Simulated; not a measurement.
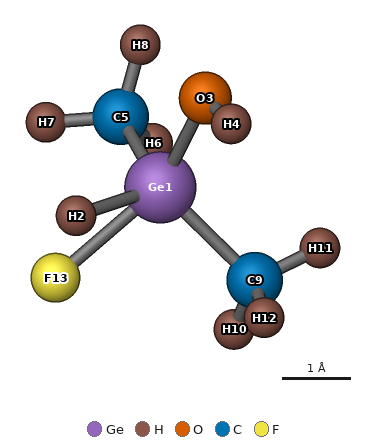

The starting structure (ball-and-stick view, seen at a tilt; atoms are numbered from 1 in the order of the input). Sticks mark near contacts. Bond lengths as drawn: C–Ge 1.95 to 1.96 Å, C–H 1.11 Å, F–Ge 2.04 Å, Ge–H 1.74 Å, Ge–O 1.84 Å and H–O 0.98 Å.

Molecular dynamics, with input and output: C2H8FGeO (part 1 of 5)

- system: C2H8FGeO, multiplicity 2
- method: UKS PBE/def2-SVP

It belongs to a series of runs on one base structure; here: dynamics from the highest image of the converged band. Figures and captions count atoms from 1; the log counts them from 0 in places.

**What the program printed**
```
Engine: dft, x86_64-unknown-linux-gnu
Functional definition: PBE
  parameter kappa = 0.804
  parameter beta = 0.06672455060314922
  exchange = pbe_x(kappa = kappa, mu = beta*pi^2/3)
  correlation = pbe_c(beta = beta)
1422 factors; their error is unknown
mean field evaluation 1: about -63439.2984 eV, gradient 6.5e1 eV
mean field evaluation 2: about -63378.4832 eV, gradient 1.2e2 eV
mean field evaluation 4: about -63456.2021 eV, gradient 1.1e1 eV
mean field evaluation 8: about -63456.7529 eV, gradient 2.6e-1 eV
mean field evaluation 16: about -63456.6841 eV, gradient 1.1e-3 eV
mean field -63456.68407414 eV, -2331.9901272393 hartree, gradient 4.9e-5 eV, S^2 0.752702; 0 other end points of the search recorded, 0 dependent functions left out
the calculation of the forces begins
reference -63456.68411178 eV, -2331.9901286225 hartree; 35, 34 occupied and 93, 94 virtual orbitals, 1422 factors
md step     0: t =     0.00 fs  T =   300.0 K  F+E_penalty+E_count = -63456.68407414 eV  E_kin = 0.426558 eV  conserved = -63456.25751614 eV  (34 SCF iters)
these checks for a lower state are left out or cut short: starts, cluster_reference, orbital_swaps, neighbouring_geometries, increment
1422 factors; their error is unknown
mean field -63456.67385090 eV, -2331.9897515421 hartree, gradient 2.5e-5 eV, S^2 0.752768; 0 other end points of the search recorded, 0 dependent functions left out
the calculation of the forces begins
reference -63456.67388860 eV, -2331.9897529275 hartree; 35, 34 occupied and 93, 94 virtual orbitals, 1422 factors
md step     1: t =     0.50 fs  T =   293.0 K  F+E_penalty+E_count = -63456.67385090 eV  E_kin = 0.416616 eV  conserved = -63456.25723473 eV  (35 SCF iters)
[... from here on the SCF iterations and repeated set-up lines of each step are left out, up to the last step ...]
md step     2: t =     1.00 fs  T =   274.2 K  F+E_penalty+E_count = -63456.64662637 eV  E_kin = 0.389923 eV  conserved = -63456.25670298 eV  (34 SCF iters)
md step     3: t =     1.50 fs  T =   249.2 K  F+E_penalty+E_count = -63456.61042187 eV  E_kin = 0.354319 eV  conserved = -63456.25610320 eV  (34 SCF iters)
md step     4: t =     2.00 fs  T =   224.2 K  F+E_penalty+E_count = -63456.57445700 eV  E_kin = 0.318846 eV  conserved = -63456.25561084 eV  (35 SCF iters)
md step     5: t =     2.50 fs  T =   204.7 K  F+E_penalty+E_count = -63456.54639892 eV  E_kin = 0.291055 eV  conserved = -63456.25534368 eV  (35 SCF iters)
md step     6: t =     3.00 fs  T =   193.5 K  F+E_penalty+E_count = -63456.53046646 eV  E_kin = 0.275127 eV  conserved = -63456.25533979 eV  (34 SCF iters)
md step     7: t =     3.50 fs  T =   190.7 K  F+E_penalty+E_count = -63456.52677793 eV  E_kin = 0.271216 eV  conserved = -63456.25556181 eV  (34 SCF iters)
md step     8: t =     4.00 fs  T =   194.1 K  F+E_penalty+E_count = -63456.53189373 eV  E_kin = 0.275969 eV  conserved = -63456.25592468 eV  (34 SCF iters)
md step     9: t =     4.50 fs  T =   199.6 K  F+E_penalty+E_count = -63456.54013961 eV  E_kin = 0.283810 eV  conserved = -63456.25632923 eV  (34 SCF iters)
md step    10: t =     5.00 fs  T =   202.9 K  F+E_penalty+E_count = -63456.54521036 eV  E_kin = 0.288532 eV  conserved = -63456.25667880 eV  (34 SCF iters)
md step    11: t =     5.50 fs  T =   200.3 K  F+E_penalty+E_count = -63456.54175151 eV  E_kin = 0.284867 eV  conserved = -63456.25688468 eV  (34 SCF iters)
md step    12: t =     6.00 fs  T =   189.9 K  F+E_penalty+E_count = -63456.52681720 eV  E_kin = 0.269952 eV  conserved = -63456.25686491 eV  (35 SCF iters)
md step    13: t =     6.50 fs  T =   172.0 K  F+E_penalty+E_count = -63456.50112034 eV  E_kin = 0.244547 eV  conserved = -63456.25657291 eV  (35 SCF iters)
md step    14: t =     7.00 fs  T =   150.2 K  F+E_penalty+E_count = -63456.46965093 eV  E_kin = 0.213605 eV  conserved = -63456.25604598 eV  (34 SCF iters)
md step    15: t =     7.50 fs  T =   130.4 K  F+E_penalty+E_count = -63456.44091688 eV  E_kin = 0.185465 eV  conserved = -63456.25545221 eV  (34 SCF iters)
md step    16: t =     8.00 fs  T =   119.0 K  F+E_penalty+E_count = -63456.42423604 eV  E_kin = 0.169179 eV  conserved = -63456.25505750 eV  (34 SCF iters)
md step    17: t =     8.50 fs  T =   120.0 K  F+E_penalty+E_count = -63456.42568120 eV  E_kin = 0.170596 eV  conserved = -63456.25508480 eV  (35 SCF iters)
md step    18: t =     9.00 fs  T =   133.1 K  F+E_penalty+E_count = -63456.44478195 eV  E_kin = 0.189229 eV  conserved = -63456.25555255 eV  (35 SCF iters)
md step    19: t =     9.50 fs  T =   153.4 K  F+E_penalty+E_count = -63456.47429457 eV  E_kin = 0.218050 eV  conserved = -63456.25624441 eV  (35 SCF iters)
md step    20: t =    10.00 fs  T =   173.4 K  F+E_penalty+E_count = -63456.50344753 eV  E_kin = 0.246598 eV  conserved = -63456.25684976 eV  (35 SCF iters)
md step    21: t =    10.50 fs  T =   186.7 K  F+E_penalty+E_count = -63456.52263895 eV  E_kin = 0.265493 eV  conserved = -63456.25714594 eV  (35 SCF iters)
md step    22: t =    11.00 fs  T =   189.8 K  F+E_penalty+E_count = -63456.52690964 eV  E_kin = 0.269827 eV  conserved = -63456.25708239 eV  (35 SCF iters)
md step    23: t =    11.50 fs  T =   182.9 K  F+E_penalty+E_count = -63456.51686735 eV  E_kin = 0.260119 eV  conserved = -63456.25674798 eV  (35 SCF iters)
md step    24: t =    12.00 fs  T =   169.6 K  F+E_penalty+E_count = -63456.49744095 eV  E_kin = 0.241150 eV  conserved = -63456.25629115 eV  (35 SCF iters)
md step    25: t =    12.50 fs  T =   154.6 K  F+E_penalty+E_count = -63456.47561394 eV  E_kin = 0.219757 eV  conserved = -63456.25585742 eV  (36 SCF iters)
md step    26: t =    13.00 fs  T =   142.5 K  F+E_penalty+E_count = -63456.45813840 eV  E_kin = 0.202585 eV  conserved = -63456.25555347 eV  (35 SCF iters)
md step    27: t =    13.50 fs  T =   136.7 K  F+E_penalty+E_count = -63456.44981238 eV  E_kin = 0.194378 eV  conserved = -63456.25543464 eV  (36 SCF iters)
md step    28: t =    14.00 fs  T =   138.6 K  F+E_penalty+E_count = -63456.45255328 eV  E_kin = 0.197047 eV  conserved = -63456.25550628 eV  (36 SCF iters)
md step    29: t =    14.50 fs  T =   147.4 K  F+E_penalty+E_count = -63456.46526893 eV  E_kin = 0.209534 eV  conserved = -63456.25573520 eV  (36 SCF iters)
md step    30: t =    15.00 fs  T =   160.6 K  F+E_penalty+E_count = -63456.48435738 eV  E_kin = 0.228291 eV  conserved = -63456.25606674 eV  (36 SCF iters)
md step    31: t =    15.50 fs  T =   174.5 K  F+E_penalty+E_count = -63456.50458762 eV  E_kin = 0.248152 eV  conserved = -63456.25643586 eV  (36 SCF iters)
md step    32: t =    16.00 fs  T =   185.3 K  F+E_penalty+E_count = -63456.52018144 eV  E_kin = 0.263413 eV  conserved = -63456.25676815 eV  (34 SCF iters)
md step    33: t =    16.50 fs  T =   189.2 K  F+E_penalty+E_count = -63456.52605742 eV  E_kin = 0.269082 eV  conserved = -63456.25697567 eV  (35 SCF iters)
md step    34: t =    17.00 fs  T =   184.5 K  F+E_penalty+E_count = -63456.51925272 eV  E_kin = 0.262288 eV  conserved = -63456.25696517 eV  (34 SCF iters)
md step    35: t =    17.50 fs  T =   171.4 K  F+E_penalty+E_count = -63456.50034652 eV  E_kin = 0.243672 eV  conserved = -63456.25667468 eV  (35 SCF iters)
md step    36: t =    18.00 fs  T =   153.4 K  F+E_penalty+E_count = -63456.47429199 eV  E_kin = 0.218154 eV  conserved = -63456.25613839 eV  (36 SCF iters)
md step    37: t =    18.50 fs  T =   136.6 K  F+E_penalty+E_count = -63456.44972652 eV  E_kin = 0.194196 eV  conserved = -63456.25553045 eV  (36 SCF iters)
md step    38: t =    19.00 fs  T =   127.3 K  F+E_penalty+E_count = -63456.43618460 eV  E_kin = 0.181061 eV  conserved = -63456.25512410 eV  (35 SCF iters)
md step    39: t =    19.50 fs  T =   130.0 K  F+E_penalty+E_count = -63456.43993320 eV  E_kin = 0.184789 eV  conserved = -63456.25514389 eV  (36 SCF iters)
md step    40: t =    20.00 fs  T =   144.2 K  F+E_penalty+E_count = -63456.46063609 eV  E_kin = 0.205029 eV  conserved = -63456.25560748 eV  (35 SCF iters)
md step    41: t =    20.50 fs  T =   165.1 K  F+E_penalty+E_count = -63456.49111918 eV  E_kin = 0.234818 eV  conserved = -63456.25630093 eV  (35 SCF iters)
md step    42: t =    21.00 fs  T =   185.4 K  F+E_penalty+E_count = -63456.52058781 eV  E_kin = 0.263675 eV  conserved = -63456.25691248 eV  (35 SCF iters)
md step    43: t =    21.50 fs  T =   198.4 K  F+E_penalty+E_count = -63456.53936351 eV  E_kin = 0.282158 eV  conserved = -63456.25720541 eV  (35 SCF iters)
md step    44: t =    22.00 fs  T =   200.8 K  F+E_penalty+E_count = -63456.54256921 eV  E_kin = 0.285457 eV  conserved = -63456.25711204 eV  (33 SCF iters)
md step    45: t =    22.50 fs  T =   193.1 K  F+E_penalty+E_count = -63456.53130346 eV  E_kin = 0.274584 eV  conserved = -63456.25671955 eV  (35 SCF iters)
md step    46: t =    23.00 fs  T =   179.5 K  F+E_penalty+E_count = -63456.51139730 eV  E_kin = 0.255195 eV  conserved = -63456.25620227 eV  (35 SCF iters)
md step    47: t =    23.50 fs  T =   165.3 K  F+E_penalty+E_count = -63456.49075898 eV  E_kin = 0.235016 eV  conserved = -63456.25574269 eV  (35 SCF iters)
md step    48: t =    24.00 fs  T =   155.5 K  F+E_penalty+E_count = -63456.47652076 eV  E_kin = 0.221049 eV  conserved = -63456.25547197 eV  (34 SCF iters)
md step    49: t =    24.50 fs  T =   153.0 K  F+E_penalty+E_count = -63456.47294039 eV  E_kin = 0.217499 eV  conserved = -63456.25544173 eV  (36 SCF iters)
md step    50: t =    25.00 fs  T =   158.2 K  F+E_penalty+E_count = -63456.48052688 eV  E_kin = 0.224898 eV  conserved = -63456.25562882 eV  (36 SCF iters)
md step    51: t =    25.50 fs  T =   169.1 K  F+E_penalty+E_count = -63456.49634443 eV  E_kin = 0.240383 eV  conserved = -63456.25596193 eV  (36 SCF iters)
md step    52: t =    26.00 fs  T =   182.0 K  F+E_penalty+E_count = -63456.51510530 eV  E_kin = 0.258751 eV  conserved = -63456.25635402 eV  (35 SCF iters)
md step    53: t =    26.50 fs  T =   192.6 K  F+E_penalty+E_count = -63456.53059013 eV  E_kin = 0.273874 eV  conserved = -63456.25671607 eV  (34 SCF iters)
md step    54: t =    27.00 fs  T =   197.0 K  F+E_penalty+E_count = -63456.53711524 eV  E_kin = 0.280151 eV  conserved = -63456.25696389 eV  (35 SCF iters)
md step    55: t =    27.50 fs  T =   192.6 K  F+E_penalty+E_count = -63456.53092503 eV  E_kin = 0.273904 eV  conserved = -63456.25702088 eV  (35 SCF iters)
md step    56: t =    28.00 fs  T =   179.1 K  F+E_penalty+E_count = -63456.51141746 eV  E_kin = 0.254587 eV  conserved = -63456.25683075 eV  (36 SCF iters)
md step    57: t =    28.50 fs  T =   158.6 K  F+E_penalty+E_count = -63456.48193647 eV  E_kin = 0.225539 eV  conserved = -63456.25639778 eV  (36 SCF iters)
md step    58: t =    29.00 fs  T =   136.3 K  F+E_penalty+E_count = -63456.44957080 eV  E_kin = 0.193744 eV  conserved = -63456.25582663 eV  (36 SCF iters)
md step    59: t =    29.50 fs  T =   118.2 K  F+E_penalty+E_count = -63456.42339127 eV  E_kin = 0.168063 eV  conserved = -63456.25532795 eV  (36 SCF iters)
md step    60: t =    30.00 fs  T =   109.7 K  F+E_penalty+E_count = -63456.41115060 eV  E_kin = 0.156011 eV  conserved = -63456.25514005 eV  (35 SCF iters)
md step    61: t =    30.50 fs  T =   112.7 K  F+E_penalty+E_count = -63456.41569401 eV  E_kin = 0.160311 eV  conserved = -63456.25538294 eV  (36 SCF iters)
md step    62: t =    31.00 fs  T =   124.7 K  F+E_penalty+E_count = -63456.43322293 eV  E_kin = 0.177268 eV  conserved = -63456.25595514 eV  (36 SCF iters)
md step    63: t =    31.50 fs  T =   139.4 K  F+E_penalty+E_count = -63456.45485936 eV  E_kin = 0.198277 eV  conserved = -63456.25658253 eV  (36 SCF iters)
md step    64: t =    32.00 fs  T =   150.4 K  F+E_penalty+E_count = -63456.47079475 eV  E_kin = 0.213813 eV  conserved = -63456.25698179 eV  (36 SCF iters)
md step    65: t =    32.50 fs  T =   153.0 K  F+E_penalty+E_count = -63456.47460760 eV  E_kin = 0.217596 eV  conserved = -63456.25701172 eV  (36 SCF iters)
md step    66: t =    33.00 fs  T =   146.8 K  F+E_penalty+E_count = -63456.46550895 eV  E_kin = 0.208799 eV  conserved = -63456.25671035 eV  (36 SCF iters)
md step    67: t =    33.50 fs  T =   134.8 K  F+E_penalty+E_count = -63456.44785731 eV  E_kin = 0.191617 eV  conserved = -63456.25624045 eV  (36 SCF iters)
md step    68: t =    34.00 fs  T =   121.6 K  F+E_penalty+E_count = -63456.42872902 eV  E_kin = 0.172934 eV  conserved = -63456.25579535 eV  (35 SCF iters)
md step    69: t =    34.50 fs  T =   112.1 K  F+E_penalty+E_count = -63456.41495066 eV  E_kin = 0.159432 eV  conserved = -63456.25551853 eV  (36 SCF iters)
md step    70: t =    35.00 fs  T =   109.3 K  F+E_penalty+E_count = -63456.41083840 eV  E_kin = 0.155375 eV  conserved = -63456.25546363 eV  (36 SCF iters)
md step    71: t =    35.50 fs  T =   113.7 K  F+E_penalty+E_count = -63456.41729914 eV  E_kin = 0.161701 eV  conserved = -63456.25559838 eV  (36 SCF iters)
md step    72: t =    36.00 fs  T =   124.1 K  F+E_penalty+E_count = -63456.43225554 eV  E_kin = 0.176412 eV  conserved = -63456.25584391 eV  (36 SCF iters)
md step    73: t =    36.50 fs  T =   137.6 K  F+E_penalty+E_count = -63456.45182997 eV  E_kin = 0.195710 eV  conserved = -63456.25612035 eV  (36 SCF iters)
md step    74: t =    37.00 fs  T =   151.4 K  F+E_penalty+E_count = -63456.47159730 eV  E_kin = 0.215223 eV  conserved = -63456.25637470 eV  (36 SCF iters)
md step    75: t =    37.50 fs  T =   162.4 K  F+E_penalty+E_count = -63456.48747339 eV  E_kin = 0.230895 eV  conserved = -63456.25657842 eV  (36 SCF iters)
md step    76: t =    38.00 fs  T =   168.5 K  F+E_penalty+E_count = -63456.49624978 eV  E_kin = 0.239546 eV  conserved = -63456.25670406 eV  (36 SCF iters)
md step    77: t =    38.50 fs  T =   168.4 K  F+E_penalty+E_count = -63456.49609368 eV  E_kin = 0.239389 eV  conserved = -63456.25670513 eV  (36 SCF iters)
md step    78: t =    39.00 fs  T =   162.3 K  F+E_penalty+E_count = -63456.48726613 eV  E_kin = 0.230737 eV  conserved = -63456.25652941 eV  (36 SCF iters)
md step    79: t =    39.50 fs  T =   152.4 K  F+E_penalty+E_count = -63456.47283924 eV  E_kin = 0.216670 eV  conserved = -63456.25616942 eV  (35 SCF iters)
md step    80: t =    40.00 fs  T =   142.7 K  F+E_penalty+E_count = -63456.45866864 eV  E_kin = 0.202950 eV  conserved = -63456.25571843 eV  (34 SCF iters)
md step    81: t =    40.50 fs  T =   138.2 K  F+E_penalty+E_count = -63456.45185649 eV  E_kin = 0.196488 eV  conserved = -63456.25536803 eV  (36 SCF iters)
md step    82: t =    41.00 fs  T =   142.4 K  F+E_penalty+E_count = -63456.45781320 eV  E_kin = 0.202499 eV  conserved = -63456.25531388 eV  (36 SCF iters)
md step    83: t =    41.50 fs  T =   155.9 K  F+E_penalty+E_count = -63456.47735149 eV  E_kin = 0.221733 eV  conserved = -63456.25561808 eV  (34 SCF iters)
md step    84: t =    42.00 fs  T =   175.6 K  F+E_penalty+E_count = -63456.50580009 eV  E_kin = 0.249652 eV  conserved = -63456.25614782 eV  (35 SCF iters)
md step    85: t =    42.50 fs  T =   195.8 K  F+E_penalty+E_count = -63456.53500649 eV  E_kin = 0.278354 eV  conserved = -63456.25665242 eV  (36 SCF iters)
md step    86: t =    43.00 fs  T =   211.1 K  F+E_penalty+E_count = -63456.55711224 eV  E_kin = 0.300199 eV  conserved = -63456.25691358 eV  (36 SCF iters)
md step    87: t =    43.50 fs  T =   218.8 K  F+E_penalty+E_count = -63456.56790581 eV  E_kin = 0.311056 eV  conserved = -63456.25684956 eV  (35 SCF iters)
md step    88: t =    44.00 fs  T =   219.2 K  F+E_penalty+E_count = -63456.56814315 eV  E_kin = 0.311616 eV  conserved = -63456.25652734 eV  (36 SCF iters)
md step    89: t =    44.50 fs  T =   215.6 K  F+E_penalty+E_count = -63456.56260586 eV  E_kin = 0.306503 eV  conserved = -63456.25610252 eV  (36 SCF iters)
md step    90: t =    45.00 fs  T =   212.4 K  F+E_penalty+E_count = -63456.55776348 eV  E_kin = 0.302026 eV  conserved = -63456.25573739 eV  (35 SCF iters)
md step    91: t =    45.50 fs  T =   213.6 K  F+E_penalty+E_count = -63456.55926567 eV  E_kin = 0.303725 eV  conserved = -63456.25554020 eV  (36 SCF iters)
md step    92: t =    46.00 fs  T =   221.3 K  F+E_penalty+E_count = -63456.57021588 eV  E_kin = 0.314672 eV  conserved = -63456.25554371 eV  (36 SCF iters)
md step    93: t =    46.50 fs  T =   235.5 K  F+E_penalty+E_count = -63456.59059265 eV  E_kin = 0.334874 eV  conserved = -63456.25571897 eV  (36 SCF iters)
md step    94: t =    47.00 fs  T =   254.3 K  F+E_penalty+E_count = -63456.61764621 eV  E_kin = 0.361643 eV  conserved = -63456.25600361 eV  (36 SCF iters)
md step    95: t =    47.50 fs  T =   274.7 K  F+E_penalty+E_count = -63456.64686090 eV  E_kin = 0.390535 eV  conserved = -63456.25632546 eV  (35 SCF iters)
md step    96: t =    48.00 fs  T =   292.9 K  F+E_penalty+E_count = -63456.67312544 eV  E_kin = 0.416512 eV  conserved = -63456.25661309 eV  (35 SCF iters)
md step    97: t =    48.50 fs  T =   306.0 K  F+E_penalty+E_count = -63456.69191022 eV  E_kin = 0.435108 eV  conserved = -63456.25680209 eV  (35 SCF iters)
md step    98: t =    49.00 fs  T =   311.9 K  F+E_penalty+E_count = -63456.70033743 eV  E_kin = 0.443500 eV  conserved = -63456.25683784 eV  (35 SCF iters)
md step    99: t =    49.50 fs  T =   310.4 K  F+E_penalty+E_count = -63456.69805005 eV  E_kin = 0.441363 eV  conserved = -63456.25668722 eV  (34 SCF iters)
md step   100: t =    50.00 fs  T =   303.4 K  F+E_penalty+E_count = -63456.68769565 eV  E_kin = 0.431338 eV  conserved = -63456.25635800 eV  (34 SCF iters)
md step   101: t =    50.50 fs  T =   294.5 K  F+E_penalty+E_count = -63456.67471039 eV  E_kin = 0.418785 eV  conserved = -63456.25592495 eV  (35 SCF iters)
md step   102: t =    51.00 fs  T =   288.7 K  F+E_penalty+E_count = -63456.66603731 eV  E_kin = 0.410497 eV  conserved = -63456.25553988 eV  (34 SCF iters)
md step   103: t =    51.50 fs  T =   290.0 K  F+E_penalty+E_count = -63456.66772908 eV  E_kin = 0.412345 eV  conserved = -63456.25538427 eV  (36 SCF iters)
md step   104: t =    52.00 fs  T =   300.0 K  F+E_penalty+E_count = -63456.68219156 eV  E_kin = 0.426622 eV  conserved = -63456.25556937 eV  (35 SCF iters)
md step   105: t =    52.50 fs  T =   316.9 K  F+E_penalty+E_count = -63456.70656662 eV  E_kin = 0.450522 eV  conserved = -63456.25604425 eV  (35 SCF iters)
md step   106: t =    53.00 fs  T =   335.5 K  F+E_penalty+E_count = -63456.73356312 eV  E_kin = 0.476964 eV  conserved = -63456.25659907 eV  (36 SCF iters)
md step   107: t =    53.50 fs  T =   350.0 K  F+E_penalty+E_count = -63456.75465487 eV  E_kin = 0.497680 eV  conserved = -63456.25697535 eV  (34 SCF iters)
md step   108: t =    54.00 fs  T =   356.6 K  F+E_penalty+E_count = -63456.76400425 eV  E_kin = 0.506997 eV  conserved = -63456.25700731 eV  (34 SCF iters)
md step   109: t =    54.50 fs  T =   354.7 K  F+E_penalty+E_count = -63456.76100922 eV  E_kin = 0.504308 eV  conserved = -63456.25670088 eV  (35 SCF iters)
md step   110: t =    55.00 fs  T =   347.5 K  F+E_penalty+E_count = -63456.75025718 eV  E_kin = 0.494041 eV  conserved = -63456.25621621 eV  (35 SCF iters)
md step   111: t =    55.50 fs  T =   339.9 K  F+E_penalty+E_count = -63456.73912255 eV  E_kin = 0.483348 eV  conserved = -63456.25577484 eV  (35 SCF iters)
md step   112: t =    56.00 fs  T =   336.8 K  F+E_penalty+E_count = -63456.73439544 eV  E_kin = 0.478849 eV  conserved = -63456.25554681 eV  (35 SCF iters)
md step   113: t =    56.50 fs  T =   340.4 K  F+E_penalty+E_count = -63456.73964326 eV  E_kin = 0.484060 eV  conserved = -63456.25558297 eV  (35 SCF iters)
md step   114: t =    57.00 fs  T =   350.6 K  F+E_penalty+E_count = -63456.75437251 eV  E_kin = 0.498555 eV  conserved = -63456.25581757 eV  (36 SCF iters)
md step   115: t =    57.50 fs  T =   364.9 K  F+E_penalty+E_count = -63456.77496169 eV  E_kin = 0.518832 eV  conserved = -63456.25612962 eV  (35 SCF iters)
md step   116: t =    58.00 fs  T =   379.8 K  F+E_penalty+E_count = -63456.79648025 eV  E_kin = 0.540069 eV  conserved = -63456.25641114 eV  (35 SCF iters)
md step   117: t =    58.50 fs  T =   392.3 K  F+E_penalty+E_count = -63456.81438544 eV  E_kin = 0.557784 eV  conserved = -63456.25660181 eV  (34 SCF iters)
md step   118: t =    59.00 fs  T =   400.1 K  F+E_penalty+E_count = -63456.82553889 eV  E_kin = 0.568853 eV  conserved = -63456.25668565 eV  (35 SCF iters)
md step   119: t =    59.50 fs  T =   402.2 K  F+E_penalty+E_count = -63456.82853897 eV  E_kin = 0.571870 eV  conserved = -63456.25666853 eV  (34 SCF iters)
```

Time and hardware: the PBE/def2-SVP dynamics run behind this (13 atoms in its input) took 3.3 min of wall time on 4 threads of AMD EPYC 9R45 (Zen 5), with a peak memory of 0.25 GiB. Command: `dft run input.yaml --threads 4 --pin off --max-ram 5120MiB --backend cpu --events-out ev --progress --plain --runs-dir out`. The host was shared, and the program was a development build.
